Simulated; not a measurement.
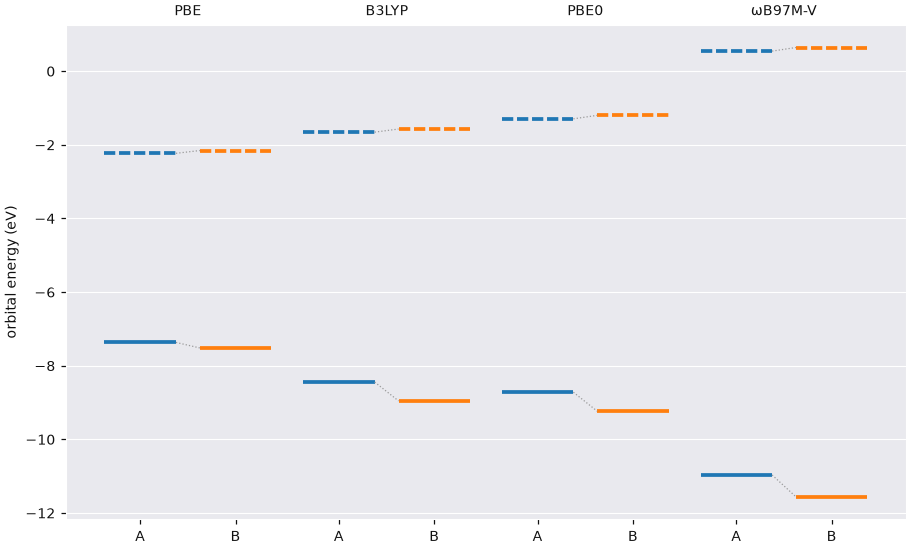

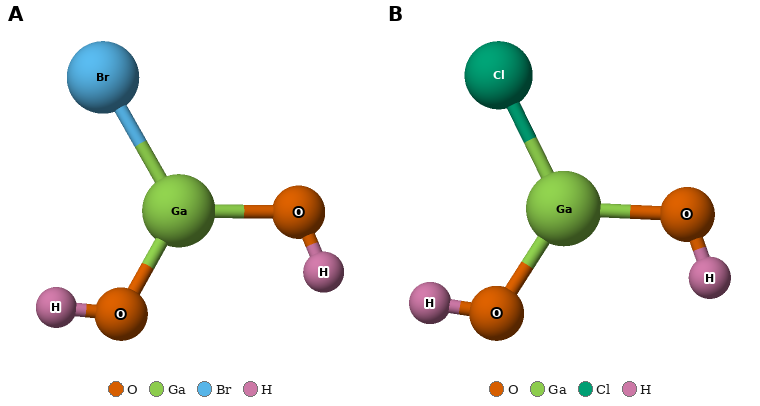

One change: A, GaH₂O₂Br (SMILES [OH][Ga]([OH])[Br]), becomes B, GaH₂O₂Cl (SMILES [OH][Ga]([OH])[Cl]). Br on Ga is replaced by Cl. HOMO (solid) and LUMO (dashed) computed in def2-TZVPP at PBE0-D4/def2-TZVP geometries, both minima by their frequencies, gas phase. Empty levels above zero depend strongly on the basis.

**What does the change do to HOMO and LUMO?**

PBE: the HOMO falls by 0.15 eV, the LUMO rises by 0.08 eV, and the separation goes from 5.14 to 5.36 eV. B3LYP: the HOMO falls by 0.51 eV, the LUMO rises by 0.08 eV, and the separation goes from 6.79 to 7.38 eV. PBE0: the HOMO falls by 0.52 eV, the LUMO rises by 0.09 eV, and the separation goes from 7.43 to 8.04 eV. ωB97M-V: the HOMO falls by 0.59 eV, the LUMO rises by 0.10 eV, and the separation goes from 11.51 to 12.21 eV.

**Do the functionals agree on the effect?**

They agree on the direction for both levels; the HOMO shift lies between −0.59 and −0.15 eV and the LUMO shift between 0.08 and 0.10 eV, while the separations themselves differ by up to 6.8 eV between functionals.
